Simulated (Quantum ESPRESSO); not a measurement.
# The (110) face of bcc Mo (7-atom slab): surface electronic structure, part 4 of 4

How far below the vacuum do the levels of the (110) face of bcc Mo (7-atom slab) lie, and where along the normal do they sit?

Quantum ESPRESSO 7.5; DFT, PBEsol, plane waves, ultrasoft GBRV pseudopotentials, scalar-relativistic.

So far, work function, upper face (eV): step 4 (planar potential and vacuum level) 4.66.

## Step 5: Projected DOS and spectra (continued)

Shapes are the site's partial DOS without matrix elements, which overweights lines from ligand s bands. Table of intensity, Mo L-beta2 by emission energy less the core level's binding energy, zero at the Fermi level; read off at these points:

| emission energy less the core level's binding energy (eV) | intensity, Mo L-beta2 (% of the unpolarised maximum) |
| --- | --- |
| -8.50 | 6.26 |
| -8.00 | 7.74 |
| -7.50 | 9.82 |
| -7.00 | 12.9 |
| -6.50 | 17.8 |
| -6.00 | 25.6 |
| -5.50 | 37.7 |
| -5.00 | 53.5 |
| -4.50 | 69.8 |
| -4.00 | 83.4 |
| -3.50 | 93.7 |
| -3.00 | 99.5 |
| -2.82 | 100.0 |
| -2.50 | 98.8 |
| -2.00 | 93.7 |
| -1.50 | 84.5 |
| -1.00 | 71.2 |
| -0.50 | 56.2 |
| 0.00 | 40.7 |
| 0.50 | 27.3 |
| 1.00 | 18.4 |

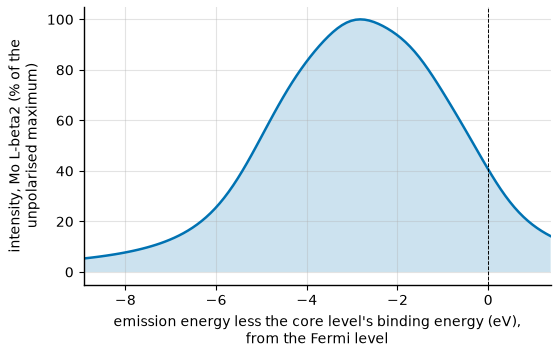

Intensity, Mo L-beta2, plotted against emission energy less the core level's binding energy.

The spectra weight each projected shell by its atomic cross section (Dirac–Hartree–Slater) and angular factor, for linear light with the analyser at 0° from the polarisation. Broadening, on top of any smearing of the DOS itself: a Gaussian of 0.2 eV and a Lorentzian of 0.2 eV plus 0.05 times the binding energy (full widths), Fermi edge at 77 K. Each atom is damped by exp[−depth/(λ cos θ)], θ = 30° from the normal, λ from the universal curve. Curves are cut 10 eV under the photon energy, above any shell that the free atom's threshold puts out of reach, or at the lower edge of the window: 8.9 eV at 21.2 eV, 8.9 eV at 40.8 eV, 8.9 eV at 150 eV, 8.9 eV at 1486.7 eV and 8.9 eV at 9251.7 eV. Dipole terms alone, which is rough above 3 keV; no background, satellites or final-state effects.

How the area divides among the shells (%):

| shell | 21.2 eV | 40.8 eV | 150 eV | 1486.7 eV | 9251.7 eV |
| --- | --- | --- | --- | --- | --- |
| Mo 5s | 0.1 | 0.2 | 3.5 | 2.8 | 35.1 |
| Mo 5p | 0.6 | 0.1 | 1.0 | 1.7 | 7.2 |
| Mo 4d | 99.3 | 99.6 | 95.6 | 95.5 | 57.7 |

Cross sections used, in Mb an electron:

| shell | 21.2 eV | 40.8 eV | 150 eV | 1486.7 eV | 9251.7 eV |
| --- | --- | --- | --- | --- | --- |
| Mo 5s | 0.022 | 0.027 | 0.0084 | 2.2e-4 | 5.6e-6 |
| Mo 5p | 0.086 | 0.014 | 0.0020 | 7.5e-5 | 8.0e-7 |
| Mo 4d | 5.0 | 1.6 | 0.047 | 8.4e-4 | 1.5e-6 |

At the Fermi level the DOS is 5.06 states/eV a cell, and on the broadened curves Mo 4d holds 82 % of the total there.

## Step 6: Bands by layer

The bands are solved at chosen points on the fixed potential, and their plane-wave coefficients give each state's share by layer.

bands.in reads:

```
&control
  calculation = 'bands'
  prefix = 'pes'
  outdir = './tmp'
  pseudo_dir = './pp'
  verbosity = 'high'
/
&system
  ibrav = 0
  nat = 7
  ntyp = 1
  ecutwfc = 40.0
  ecutrho = 200.0
  occupations = 'smearing'
  nbnd = 57
  smearing = 'fd'
  degauss = 0.00367
/
&electrons
  conv_thr = 4.2e-08
  mixing_beta = 0.3
  electron_maxstep = 120
  mixing_mode = 'local-TF'
  diago_full_acc = .true.
/
ATOMIC_SPECIES
Mo 95.9500 mo_pbesol_v1.uspp.F.UPF
CELL_PARAMETERS angstrom
 3.146999920 0.000000000 0.000000000
 1.573499960 2.225265680 0.000000000
 0.000000000 0.000000000 27.351589680
ATOMIC_POSITIONS crystal
Mo 0.000000000 0.000000000 0.738529320
Mo 0.500000000 0.000000000 0.662232160
Mo 0.000000000 0.000000000 0.581357790
Mo 0.500000000 0.000000000 0.500000000
Mo 0.000000000 0.000000000 0.418642210
Mo 0.500000000 0.000000000 0.337767840
Mo 0.000000000 0.000000000 0.261470680
K_POINTS crystal
38
 0.50000000 0.00000000 0.00000000 1
 0.45000000 0.00000000 0.00000000 1
 0.40000000 0.00000000 0.00000000 1
 0.35000000 0.00000000 0.00000000 1
 0.30000000 0.00000000 0.00000000 1
 0.25000000 0.00000000 0.00000000 1
 ! [... 30 more points ...]
 0.44444444 -0.44444444 0.00000000 1
 0.47222222 -0.47222222 0.00000000 1
```

Launch:

```console
> OMP_NUM_THREADS=1 mpirun -n 4 pw.x -nk 4 -in bands.in > bands.out
```

Output:

```text
[banner, memory and clock lines left out]
Program PWSCF v.7.5 starts

          URL

     Atomic positions and unit cell read from directory:
     ./tmp/pes.save/

     Message from routine setup:
     using ibrav=0 with symmetry is DISCOURAGED, use correct ibrav instead

     G-vector sticks info

     bravais-lattice index     =            0
     lattice parameter (alat)  =       5.9470  a.u.
     unit-cell volume          =    1292.5810 (a.u.)^3
     number of atoms/cell      =            7
     number of atomic types    =            1
     number of electrons       =        98.00
     number of Kohn-Sham states=           57
     kinetic-energy cutoff     =      40.0000  Ry
     charge density cutoff     =     200.0000  Ry
     Exchange-correlation= SLA  PW   PSX  PSC
                           (   1   4  10   8   0   0   0)

     celldm(1)=   5.946968  celldm(2)=   0.000000  celldm(3)=   0.000000
     celldm(4)=   0.000000  celldm(5)=   0.000000  celldm(6)=   0.000000

     crystal axes: (cart. coord. in units of alat)
               a(1) = (   1.000000   0.000000   0.000000 )
               a(2) = (   0.500000   0.707107   0.000000 )
               a(3) = (   0.000000   0.000000   8.691322 )

     reciprocal axes: (cart. coord. in units 2 pi/alat)
               b(1) = (  1.000000 -0.707107  0.000000 )
               b(2) = (  0.000000  1.414213  0.000000 )
               b(3) = (  0.000000  0.000000  0.115057 )

     PseudoPot. # 1 for Mo read from file:
     ./pp/mo_pbesol_v1.uspp.F.UPF
     Pseudo is Ultrasoft + core correction, Zval = 14.0
     Generated by new atomic code, or converted to UPF format
     Using radial grid of  889 points,  6 beta functions with:
                l(1) =   0
                l(2) =   0
                l(3) =   1
                l(4) =   1
                l(5) =   2
                l(6) =   2
     Q(r) pseudized with  6 coefficients,  rinner =    1.000   1.000   1.000
                                                       1.000   1.000

     atomic species   valence    mass     pseudopotential
     Mo               14.00    95.95000     Mo( 1.00)

      8 Sym. Ops., with inversion, found

                                    s                        frac. trans.

      isym =  1     identity

 cryst.   s( 1) = (     1          0          0      )
                  (     0          1          0      )
                  (     0          0          1      )

 cart.    s( 1) = (  1.0000000  0.0000000  0.0000000 )
                  (  0.0000000  1.0000000  0.0000000 )
                  (  0.0000000  0.0000000  1.0000000 )

      isym =  2     180 deg rotation - cart. axis [0,0,1]

 cryst.   s( 2) = (    -1          0          0      )
                  (     0         -1          0      )
                  (     0          0          1      )

 cart.    s( 2) = ( -1.0000000  0.0000000  0.0000000 )
                  (  0.0000000 -1.0000000  0.0000000 )
                  (  0.0000000  0.0000000  1.0000000 )

      isym =  3     180 deg rotation - cart. axis [0,1,0]

 cryst.   s( 3) = (    -1          0          0      )
                  (    -1          1          0      )
                  (     0          0         -1      )

 cart.    s( 3) = ( -1.0000000  0.0000000  0.0000000 )
[...]
isym =  4     180 deg rotation - cart. axis [1,0,0]

 cryst.   s( 4) = (     1          0          0      )
[...]
cart.    s( 4) = (  1.0000000  0.0000000  0.0000000 )
[...]
isym =  5     inversion

 cryst.   s( 5) = (    -1          0          0      )
[...]
cart.    s( 5) = ( -1.0000000  0.0000000  0.0000000 )
[...]
isym =  6     inv. 180 deg rotation - cart. axis [0,0,1]

 cryst.   s( 6) = (     1          0          0      )
[...]
cart.    s( 6) = (  1.0000000  0.0000000  0.0000000 )
[...]
isym =  7     inv. 180 deg rotation - cart. axis [0,1,0]

 cryst.   s( 7) = (     1          0          0      )
[...]
cart.    s( 7) = (  1.0000000  0.0000000  0.0000000 )
[...]
(  0.0000000  0.0000000  1.0000000 )

      isym =  8     inv. 180 deg rotation - cart. axis [1,0,0]

 cryst.   s( 8) = (    -1          0          0      )
                  (    -1          1          0      )
                  (     0          0          1      )

 cart.    s( 8) = ( -1.0000000  0.0000000  0.0000000 )
                  (  0.0000000  1.0000000  0.0000000 )
                  (  0.0000000  0.0000000  1.0000000 )

   Cartesian axes

     site n.     atom                  positions (alat units)
         1        Mo     tau(   1) = (   0.0000000   0.0000000   6.4187961  )
         2        Mo     tau(   2) = (   0.5000000   0.0000000   5.7556730  )
         3        Mo     tau(   3) = (   0.0000000   0.0000000   5.0527678  )
         4        Mo     tau(   4) = (   0.5000000   0.0000000   4.3456610  )
         5        Mo     tau(   5) = (   0.0000000   0.0000000   3.6385543  )
         6        Mo     tau(   6) = (   0.5000000   0.0000000   2.9356491  )
         7        Mo     tau(   7) = (   0.0000000   0.0000000   2.2725259  )

   Crystallographic axes

     site n.     atom                  positions (cryst. coord.)
[...]
k(    6) = (   0.2500000  -0.1767766   0.0000000), wk =   0.0526316
        k(    7) = (   0.2000000  -0.1414213   0.0000000), wk =   0.0526316
        k(    8) = (   0.1500000  -0.1060660   0.0000000), wk =   0.0526316
        k(    9) = (   0.1000000  -0.0707107   0.0000000), wk =   0.0526316
        k(   10) = (   0.0500000  -0.0353553   0.0000000), wk =   0.0526316
[...]
cryst. coord.
[...]
k(   34) = (   0.3611111  -0.3611111   0.0000000), wk =   0.0526316
        k(   35) = (   0.3888889  -0.3888889   0.0000000), wk =   0.0526316
        k(   36) = (   0.4166667  -0.4166667   0.0000000), wk =   0.0526316
        k(   37) = (   0.4444444  -0.4444444   0.0000000), wk =   0.0526316
        k(   38) = (   0.4722222  -0.4722222   0.0000000), wk =   0.0526316

     Dense  grid:    61871 G-vectors     FFT dimensions: (  27,  24, 240)

     Smooth grid:    44147 G-vectors     FFT dimensions: (  24,  24, 216)

     Dynamical RAM for                 wfc:       4.80 MB

     Dynamical RAM for     wfc (w. buffer):       4.80 MB

     Dynamical RAM for           str. fact:       0.94 MB

     Dynamical RAM for           local pot:       0.00 MB

     Dynamical RAM for          nlocal pot:      10.62 MB

     Dynamical RAM for                qrad:       1.14 MB

     Dynamical RAM for          rho,v,vnew:       6.39 MB

     Dynamical RAM for           G-vectors:       3.88 MB

     Dynamical RAM for          h,s,v(r/c):       0.59 MB

     Dynamical RAM for          <psi|beta>:       0.11 MB

     Dynamical RAM for                 psi:       9.61 MB

     Dynamical RAM for                hpsi:       9.61 MB

     Dynamical RAM for                spsi:       9.61 MB

     Dynamical RAM for      wfcinit/wfcrot:       9.68 MB

     Dynamical RAM for           addusdens:      46.26 MB

     Check: negative core charge=   -0.000001

     The potential is recalculated from file :
     ./tmp/pes.save/charge-density

     negative rho (up, down):  2.990E-03 0.000E+00
     Starting wfcs are   91 randomized atomic wfcs

     Band Structure Calculation
     Davidson diagonalization with overlap

     Computing kpt #:     1  of    10 on this pool

     Computing kpt #:     2  of    10 on this pool

     Computing kpt #:     3  of    10 on this pool

     Computing kpt #:     4  of    10 on this pool

     Computing kpt #:     5  of    10 on this pool

     Computing kpt #:     6  of    10 on this pool

     Computing kpt #:     7  of    10 on this pool

     Computing kpt #:     8  of    10 on this pool

     Computing kpt #:     9  of    10 on this pool

     Computing kpt #:    10  of    10 on this pool

     ethr =  4.29E-11,  avg # of iterations = 53.7

     End of band structure calculation

          k = 0.5000-0.3536 0.0000 (  5548 PWs)   bands (ev):

   -50.7753 -50.7753 -50.7377 -50.7236 -50.7234 -50.5851 -50.5851 -25.7407
   -25.7056 -25.6794 -25.5953 -25.5309 -25.4006 -25.3483 -24.8464 -24.8108
   -24.7794 -24.7422 -24.7314 -24.7233 -24.7097 -24.4058 -24.3914 -24.3485
   -24.3286 -24.2957 -24.1763 -24.1713   4.9203   4.9591   5.2254   5.3429
     5.8203   6.0113   6.3313   6.8120   6.8542   6.9231   7.0789   7.2912
     7.3537   7.4715   8.7312   9.0701   9.4640  10.1575  10.6450  11.3247
    11.5534  11.5859  11.7115  11.7930  11.8131  11.8280  11.8881  12.1053
    12.3141

          k = 0.4500-0.3182 0.0000 (  5545 PWs)   bands (ev):

   -50.7827 -50.7824 -50.7496 -50.7246 -50.7159 -50.5870 -50.5870 -25.7194
   -25.6911 -25.6532 -25.5847 -25.5021 -25.3843 -25.3260 -24.9216 -24.8185
   -24.7612 -24.7364 -24.7280 -24.6812 -24.6794 -24.4202 -24.3743 -24.3655
[...]
12.3880

          k = 0.4000-0.2828 0.0000 (  5552 PWs)   bands (ev):

[...]
12.2822

          k = 0.3500-0.2475 0.0000 (  5533 PWs)   bands (ev):

[...]
11.9714

          k = 0.3000-0.2121 0.0000 (  5537 PWs)   bands (ev):

[...]
11.8367

          k = 0.2500-0.1768 0.0000 (  5535 PWs)   bands (ev):

[...]
11.4718

          k = 0.2000-0.1414 0.0000 (  5508 PWs)   bands (ev):

[...]
11.3470

          k = 0.1500-0.1061 0.0000 (  5492 PWs)   bands (ev):

[...]
11.2847

          k = 0.1000-0.0707 0.0000 (  5492 PWs)   bands (ev):

[...]
11.3797

          k = 0.0500-0.0354 0.0000 (  5484 PWs)   bands (ev):

[...]
11.5060

          k = 0.0000 0.0000 0.0000 (  5441 PWs)   bands (ev):

[...]
k = 0.0000 0.0707 0.0000 (  5481 PWs)   bands (ev):

[...]
k = 0.0000 0.1414 0.0000 (  5477 PWs)   bands (ev):

[...]
k = 0.0000 0.2121 0.0000 (  5453 PWs)   bands (ev):

[...]
k = 0.0000 0.2828 0.0000 (  5447 PWs)   bands (ev):

[...]
k = 0.0000 0.3536 0.0000 (  5468 PWs)   bands (ev):

[...]
k = 0.0000 0.4243 0.0000 (  5480 PWs)   bands (ev):

[...]
k = 0.0000 0.4950 0.0000 (  5482 PWs)   bands (ev):

[...]
k = 0.0000 0.5657 0.0000 (  5524 PWs)   bands (ev):

[...]
k = 0.0000 0.6364 0.0000 (  5540 PWs)   bands (ev):

[...]
k = 0.0000 0.7071 0.0000 (  5538 PWs)   bands (ev):

[...]
k = 0.3611-0.7660 0.0000 (  5538 PWs)   bands (ev):

[...]
12.4232

          k = 0.3889-0.8250 0.0000 (  5533 PWs)   bands (ev):

[...]
12.4022

          k = 0.4167-0.8839 0.0000 (  5517 PWs)   bands (ev):

[...]
12.3707

          k = 0.4444-0.9428 0.0000 (  5533 PWs)   bands (ev):

[...]
12.3033

          k = 0.4722-1.0017 0.0000 (  5524 PWs)   bands (ev):

[...]
-24.7839 -24.7535 -24.7507 -24.7231 -24.7172 -24.4318 -24.4147 -24.3645
   -24.3503 -24.3112 -24.1999 -24.1940   5.0025   5.0348   5.3126   5.4128
     5.9119   6.0842   6.4212   6.8293   6.8309   6.9953   7.1188   7.3599
     7.4329   7.4656   8.6745   8.9825   9.2753  10.0614  10.2741  11.1512
    11.2623  11.3468  11.3792  11.6200  11.8041  11.9336  11.9804  12.0012
    12.3080

     XML data file, pseudopotentials, collected wavefunctions

                                        0.00s GPU  (     615 calls)
```

It took 56 s on 4 MPI ranks of Intel Xeon Platinum 8488C (Sapphire Rapids), shared host; 3.7 min of CPU time.

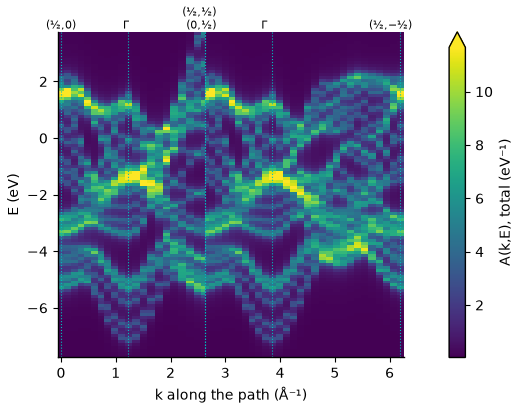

A(k,E), total over k along the path and E. Zero: Fermi level.

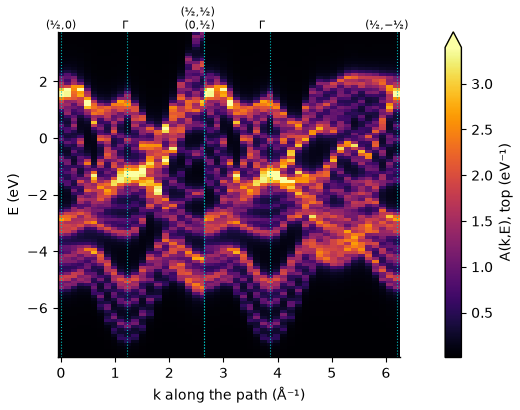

A(k,E), top over k along the path and E. Zero: Fermi level.

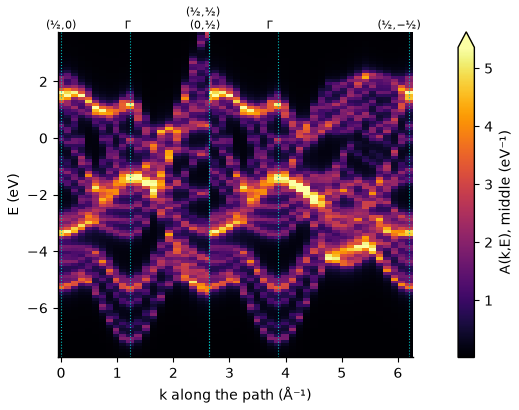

A(k,E), middle over k along the path and E. Zero: Fermi level.

Peaks of A(k,E) at the labelled points: for each region the eleven nearest the zero at most, each over 6 % of that point's highest, and the highest may be left out; weight and spread sum the levels within three half widths or 0.3 eV, so near peaks share levels. Peaks of the spectral function, the first 40 of 165 rows:

| point | weight on | E (eV) | A (1/eV) | weight near the peak | rms spread of levels (eV) |
| --- | --- | --- | --- | --- | --- |
| (½,0) | total | -3.34 | 9.219 | 4 | 0.102 |
| (½,0) | total | -2.88 | 7.851 | 4 | 0.143 |
| (½,0) | total | -1.48 | 3.659 | 1 | 0 |
| (½,0) | total | -1.14 | 3.793 | 1 | 0 |
| (½,0) | total | -0.74 | 3.633 | 1 | 0 |
| (½,0) | total | -0.04 | 3.557 | 1 | 0 |
| (½,0) | total | 0.44 | 3.666 | 1 | 0 |
| (½,0) | total | 1.14 | 5.076 | 3 | 0.116 |
| (½,0) | total | 1.6 | 14.53 | 8 | 0.164 |
| (½,0) | total | 1.88 | 5.901 | 6 | 0.191 |
| (½,0) | total | 2.1 | 4.616 | 2 | 0.104 |
| (½,0) | top | -3.28 | 1.908 | 0.885 | 0.105 |
| (½,0) | top | -3.14 | 1.925 | 1.596 | 0.199 |
| (½,0) | top | -2.88 | 2.69 | 1.395 | 0.141 |
| (½,0) | top | -1.48 | 0.977 | 0.27 | 0 |
| (½,0) | top | -1.14 | 0.783 | 0.187 | 0 |
| (½,0) | top | -0.74 | 1.304 | 0.376 | 0 |
| (½,0) | top | -0.04 | 0.966 | 0.27 | 0 |
| (½,0) | top | 0.44 | 0.968 | 0.26 | 0 |
| (½,0) | top | 1.12 | 1.626 | 0.781 | 0.118 |
| (½,0) | top | 1.62 | 4.289 | 2.303 | 0.159 |
| (½,0) | top | 2.08 | 1.198 | 0.533 | 0.104 |
| (½,0) | middle | -3.36 | 5.523 | 2.117 | 0.086 |
| (½,0) | middle | -2.88 | 2.369 | 1.146 | 0.144 |
| (½,0) | middle | -1.48 | 1.599 | 0.432 | 0 |
| (½,0) | middle | -1.14 | 2.053 | 0.577 | 0 |
| (½,0) | middle | -0.74 | 0.871 | 0.204 | 0 |
| (½,0) | middle | -0.04 | 1.541 | 0.437 | 0 |
| (½,0) | middle | 0.44 | 1.663 | 0.461 | 0 |
| (½,0) | middle | 1.38 | 4.698 | 2.909 | 0.153 |
| (½,0) | middle | 1.6 | 5.83 | 3.285 | 0.168 |
| (½,0) | middle | 1.88 | 2.333 | 2.504 | 0.205 |
| (½,0) | middle | 2.1 | 2.179 | 0.906 | 0.104 |
| Γ | total | -5.84 | 3.62 | 1 | 0 |
| Γ | total | -5.3 | 6.571 | 3 | 0.112 |
| Γ | total | -5.08 | 5.854 | 4 | 0.15 |
| Γ | total | -3.36 | 5.108 | 2 | 0.058 |
| Γ | total | -2.94 | 3.785 | 1 | 0 |
| Γ | total | -2.42 | 3.765 | 1 | 0 |
| Γ | total | -1.92 | 4.417 | 1 | 0 |

States with weight above 0.08 nearest the zero at (½,0) of the zone, within the window kept, -7.1 to 3.7 eV (levels that the program groups as degenerate share a row):

| E (eV) | weight, total | weight, top | weight, middle |
| --- | --- | --- | --- |
| -1.48 | 1.00 | 0.27 | 0.43 |
| -1.14 | 1.00 | 0.19 | 0.58 |
| -0.74 | 1.00 | 0.38 | 0.20 |
| -0.05 | 1.00 | 0.27 | 0.44 |
| 0.44 | 1.00 | 0.26 | 0.46 |
| 1.12 | 1.00 | 0.36 | 0.27 |
| 1.35 | 1.00 | 0.32 | 0.34 |
| 1.38 | 1.00 | 0.10 | 0.78 |
| 1.50 | 1.00 | 0.40 | 0.18 |
| 1.59 | 1.00 | 0.22 | 0.55 |

States with weight above 0.08 nearest the zero at Γ of the zone, within the window kept, -7.1 to 3.7 eV (levels that the program groups as degenerate share a row):

| E (eV) | weight, total | weight, top | weight, middle |
| --- | --- | --- | --- |
| -1.27 | 1.00 | 0.41 | 0.17 |
| -1.24 | 1.00 | 0.47 | 0.05 |
| -1.12 | 1.00 | 0.35 | 0.29 |
| -0.97 | 1.00 | 0.39 | 0.21 |
| -0.12 | 1.00 | 0.28 | 0.43 |
| -0.06 | 1.00 | 0.27 | 0.45 |
| 0.92 | 1.00 | 0.37 | 0.26 |
| 1.10 | 1.00 | 0.27 | 0.46 |
| 1.17 | 1.00 | 0.17 | 0.66 |
| 1.21 | 1.00 | 0.21 | 0.58 |

States with weight above 0.08 nearest the zero at (0,½) of the zone, within the window kept, -7.1 to 3.7 eV (levels that the program groups as degenerate share a row):

| E (eV) | weight, total | weight, top | weight, middle |
| --- | --- | --- | --- |
| -1.88 | 1.00 | 0.28 | 0.40 |
| -0.60 | 1.00 | 0.22 | 0.55 |
| -0.39 | 1.00 | 0.29 | 0.41 |
| 0.43 | 1.00 | 0.17 | 0.60 |
| 0.50 | 1.00 | 0.20 | 0.58 |
| 1.01 | 1.00 | 0.28 | 0.41 |
| 1.21 | 1.00 | 0.35 | 0.30 |
| 1.26 | 1.00 | 0.43 | 0.10 |
| 1.31 | 1.00 | 0.29 | 0.34 |
| 1.71 | 1.00 | 0.30 | 0.40 |

States with weight above 0.08 nearest the zero at (½,½) of the zone, within the window kept, -7.1 to 3.7 eV (levels that the program groups as degenerate share a row):

| E (eV) | weight, total | weight, top | weight, middle |
| --- | --- | --- | --- |
| -1.48 | 1.00 | 0.27 | 0.43 |
| -1.14 | 1.00 | 0.19 | 0.58 |
| -0.74 | 1.00 | 0.38 | 0.20 |
| -0.05 | 1.00 | 0.27 | 0.44 |
| 0.44 | 1.00 | 0.26 | 0.46 |
| 1.12 | 1.00 | 0.36 | 0.27 |
| 1.35 | 1.00 | 0.32 | 0.34 |
| 1.38 | 1.00 | 0.10 | 0.78 |
| 1.50 | 1.00 | 0.40 | 0.18 |
| 1.59 | 1.00 | 0.22 | 0.55 |

## Step 7: Outcome

```
work function                                                                 : 4.66 eV
states held at the top                                                        : -1.24 eV at Γ (48 % on each face)
Mo 4d centre of the filled part above −10 eV, from the plotted curve, layer 3 : -2.87 eV
Mo 4d centre of the filled part above −10 eV, from the plotted curve, layer 1 : -2.39 eV
Mo 4d centre of the filled part above −10 eV, from the plotted curve, middle  : -2.86 eV
```

In words: The Fermi level of the (110) face of bcc Mo (7-atom slab) lies 4.66 eV below the vacuum. 1 level of weight over 0.3 between −3.0 and 3.0 eV at the labelled points keeps to the outer layers (over 36 % in the top region, under 6 % in the middle), as surface states do (in so thin a slab a quantum-well level with a node in the middle can look the same); it lies at -1.24 eV (Γ). In the main run, from 1486.7 eV towards hard X-rays the Mo 5s share grows by 32 points, as its cross section falls more slowly with photon energy than those of the shells it gains on. Small or evenly spaced maxima in the DOS and spectra can be ripples of the k-mesh or the slab's few quantum-well levels. The slab's own atoms span 13.0 Å, so bulk bands appear as a few quantum-well levels, and states of the two faces can mix.

[Logs are printed without paths, hosts, clocks, repeated set-up lines and the standing remarks that a program may print on its own settings, such as how far it seeks lower states.]

[Hosts, paths, dates, database ids (printed as entryN), source tags and the programs' standing remarks are cut or masked in the printed files.]

[Maps of the electrostatic potential energy from the unnamed code leave out the sawtooth potential of an applied field or a dipole correction, so their vacuum need not be flat; work functions include it.]
